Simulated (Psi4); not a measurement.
**C2F2 (SMILES FC#CF) at HSE06/cc-pVTZ**

What is the vertical singlet–triplet gap of C2F2 at HSE06/cc-pVTZ? 

Program for the calculation: Psi4 1.11.

**1. The system as given**

The species is C2F2 (4 atoms), meant as a singlet with charge 0. As SMILES, `FC#CF`. The coordinates come from a PBE0-D4/def2-TZVP relaxation.

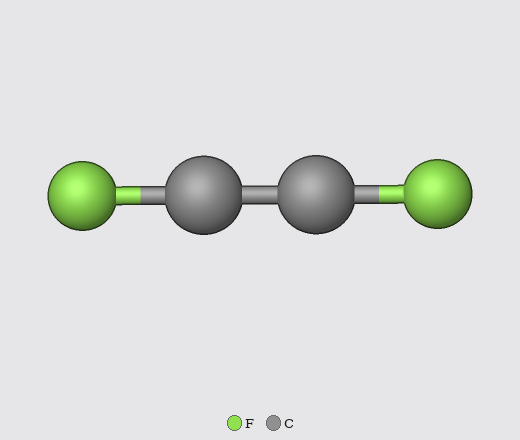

The structure, seen from a chosen angle (fluorine green, carbon grey).

**2. A single-point energy at HSE06/cc-pVTZ**

The input, input.in:

```
memory 1600 MB

molecule {
  F     -0.25775864     0.24188494     3.50128456
  C     -0.06368377     0.05706973     1.10208828
  C      0.11602918    -0.11413946    -1.12136348
  F      0.31010406    -0.29895467    -3.52055977
  units au
  symmetry c1
  no_reorient
  no_com
}

set {
  basis cc-pVTZ
  puream true
  e_convergence 1e-09
  d_convergence 1e-08
  scf_type pk
  dft_radial_points 99
  dft_spherical_points 590
}

e = energy("hse06")
```

Command:

```
$ psi4 input.in input.out -n 1
```

input.out, cut to the lines that bear on the results:

```text
[...]
  Running in c1 symmetry.
[...]
  Nuclear repulsion =   95.510997052494560
[...]
  Multiplicity = 1
[...]
  Nalpha       = 15
  Nbeta        = 15
[...]
    Number of basis functions: 120
[...]
   @RKS iter   1:  -275.47259686511160   -1.27153e-01   4.51574e-03 DIIS/ADIIS
[...]
   @RKS iter   9:  -275.59826415887568   -1.80194e-11   6.67231e-10 DIIS
[...]
    Orbital Energies [Eh]
    ---------------------
    Doubly Occupied:
       1A    -24.838975     2A    -24.838974     3A    -10.309648
       4A    -10.306745     5A     -1.317856     6A     -1.316478
       7A     -0.796608     8A     -0.653205     9A     -0.621211
      10A     -0.536520    11A     -0.536520    12A     -0.514914
      13A     -0.514914    14A     -0.285450    15A     -0.285450
[...]
  @RKS Final Energy:  -275.59826415887568
   => Energetics <=
    Nuclear Repulsion Energy =             95.5109970524945595
    One-Electron Energy =                -569.3796389713586450
    Two-Electron Energy =                 222.5882075687723045
    DFT Exchange-Correlation Energy =     -24.3178298087838662
    Empirical Dispersion Energy =           0.0000000000000000
    VV10 Nonlocal Energy =                  0.0000000000000000
    Total Energy =                       -275.5982641588756792
[...]
 Multipole Moments:
 ------------------------------------------------------------------------------------
     Multipole            Electronic (a.u.)      Nuclear  (a.u.)        Total (a.u.)
 ------------------------------------------------------------------------------------
 L = 1.  Multiply by 2.5417464519 to convert [e a0] to [Debye]
 Dipole X            :         -0.7851812            0.7851812            0.0000000
 Dipole Y            :          0.8560459           -0.8560460           -0.0000000
 Dipole Z            :          0.2891280           -0.2891281           -0.0000001
 Magnitude           :                                                    0.0000001
[...]
```

It took 23 s on 1 thread of Intel Xeon Platinum 8488C (Sapphire Rapids), shared host; peak memory 0.93 GiB.

**3. The triplet: energy and forces at UHSE06/cc-pVTZ**

The input, job.in:

```
memory 1.6 GB

molecule {
  0 3
  F     -0.136400     0.128000     1.852800
  C     -0.033700     0.030200     0.583200
  C      0.061400    -0.060400    -0.593400
  F      0.164100    -0.158200    -1.863000
  symmetry c1
  no_reorient
  no_com
}

set {
  reference uks
  puream true
  e_convergence 1e-09
  d_convergence 1e-08
  scf_type pk
  dft_radial_points 99
  dft_spherical_points 590
  maxiter 200
}

E, wfn = gradient("hse06/cc-pVTZ", return_wfn=True)
oeprop(wfn, "DIPOLE", "QUADRUPOLE", "MAYER_INDICES", title="HSE06")
```

Command:

```
$ psi4 -i job.in -o job.out -n 1
```

job.out, cut to the lines that bear on the results:

```text
[...]
  Running in c1 symmetry.
[...]
  Nuclear repulsion =   95.510996951943412
[...]
  Multiplicity = 3
[...]
  Nalpha       = 16
  Nbeta        = 14
[...]
    Number of basis functions: 120
[...]
   @UKS iter   1:  -275.22631843604114    1.19125e-01   4.45091e-03 ADIIS/DIIS
[...]
   @UKS iter  11:  -275.36448960032277   -9.26548e-12   1.65991e-09 DIIS
[...]
   @S^2 Observed:                2.003966093E+00
[...]
  @UKS Final Energy:  -275.36448960032277
   => Energetics <=
    Nuclear Repulsion Energy =             95.5109969519434117
    One-Electron Energy =                -568.8634067199715219
    Two-Electron Energy =                 222.3220472636947704
    DFT Exchange-Correlation Energy =     -24.3341270959894160
    Empirical Dispersion Energy =           0.0000000000000000
    VV10 Nonlocal Energy =                  0.0000000000000000
    Total Energy =                       -275.3644896003227700
[...]
  -Total Gradient:
     Atom            X                  Y                   Z
    ------   -----------------  -----------------  -----------------
       1        0.007243732163    -0.006899813773    -0.089591798267
       2        0.014036730565    -0.013370004800    -0.173601546124
       3       -0.014036735453     0.013370009519     0.173601604325
       4       -0.007243727406     0.006899809349     0.089591739856
[...]
 Multipole Moments:
 ------------------------------------------------------------------------------------
     Multipole            Electronic (a.u.)      Nuclear  (a.u.)        Total (a.u.)
 ------------------------------------------------------------------------------------
 L = 1.  Multiply by 2.5417464519 to convert [e a0] to [Debye]
 Dipole X            :         -0.7851812            0.7851812            0.0000000
 Dipole Y            :          0.8560459           -0.8560459           -0.0000000
 Dipole Z            :          0.2891277           -0.2891281           -0.0000004
 Magnitude           :                                                    0.0000004
 L = 2.  Multiply by 1.3450342976 to convert [e a0^2] to [Debye ang]
 Quadrupole XX       :        -17.1205187            1.5685468          -15.5519720
 Quadrupole XY       :          1.9079520           -1.4967625            0.4111895
[...]
```

It took 55 s on 1 thread of Intel Xeon Platinum 8488C (Sapphire Rapids), shared host; peak memory 0.94 GiB.

**4. Summary of results**

Level: HSE06/cc-pVTZ.

| quantity | value |
| --- | --- |
| singlet: total energy | -275.59826 Eh |
| singlet: dipole moment | 0.00 D |
| singlet: HOMO energy | -7.77 eV |
| singlet: LUMO energy | 0.74 eV |
| singlet: HOMO–LUMO gap | 8.51 eV |
| triplet: total energy | -275.36449 Eh |
| triplet: dipole moment | 0.00 D |
| triplet: HOMO energy (highest over α and β) | -1.63 eV |
| triplet: ⟨S²⟩ | 2.004 |
| triplet: largest force on an atom | 8.982 eV/Å |
| vertical energy of the triplet above the singlet | 6.361 eV |

At this shape the triplet lies 6.36 eV (614 kJ/mol) above the singlet.
